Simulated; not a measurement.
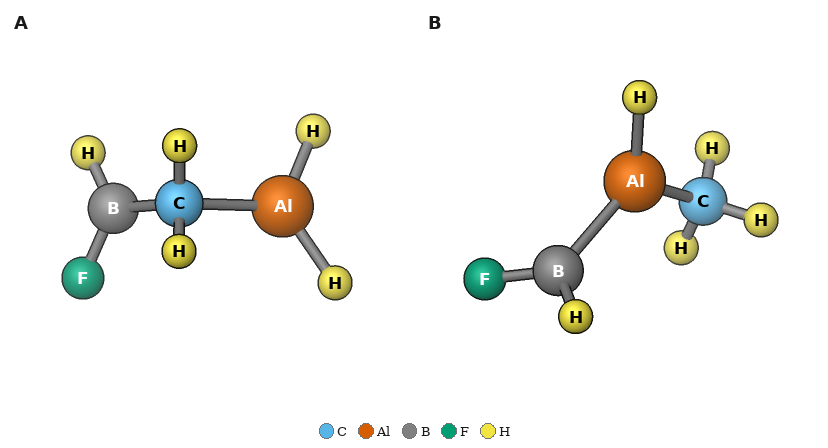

2 stationary structures of one formula. Geometries: PBE0-D4/def2-TZVP. Electronic energies: RHF-CCSD(T) (frozen core)/def2-TZVPP, without zero-point energy. No frequency run is at hand to confirm each as a minimum. Each is one conformer, not always the lowest.

### Which structure is the most stable?

A is lowest; B lies 0.853 eV above it.

Give E(B) − E(A) in eV at these levels too: RHF-CCSD(T) (frozen core)/def2-TZVPP; PBE0-D4/def2-TZVP; PBE0-D4/def2-TZVPP; ωB97M-V/def2-TZVPP; B3LYP-D4/def2-TZVPP; r2SCAN-D4/def2-TZVPP; PBE-D4/def2-TZVPP.

```json
{"level": "RHF-CCSD(T) (frozen core)/def2-TZVPP", "E(B) − E(A) (eV)": "+0.853"}
{"level": "PBE0-D4/def2-TZVP", "E(B) − E(A) (eV)": "+0.845"}
{"level": "PBE0-D4/def2-TZVPP", "E(B) − E(A) (eV)": "+0.838"}
{"level": "ωB97M-V/def2-TZVPP", "E(B) − E(A) (eV)": "+0.898"}
{"level": "B3LYP-D4/def2-TZVPP", "E(B) − E(A) (eV)": "+0.847"}
{"level": "r2SCAN-D4/def2-TZVPP", "E(B) − E(A) (eV)": "+0.898"}
{"level": "PBE-D4/def2-TZVPP", "E(B) − E(A) (eV)": "+0.804"}
```

Run times: 14 timed runs behind this (inputs of 9 atoms) took 1.2 to 85 s of wall time each (median 2.2 s), on 2 threads of Intel Xeon 6975P-C. For example: PBE-D4/def2-TZVPP (2 runs), 1.2 to 1.4 s each; PBE0-D4/def2-TZVP relaxation, 85 s. Each time covers all that its run computed. The hosts were shared, and the program was a development build.
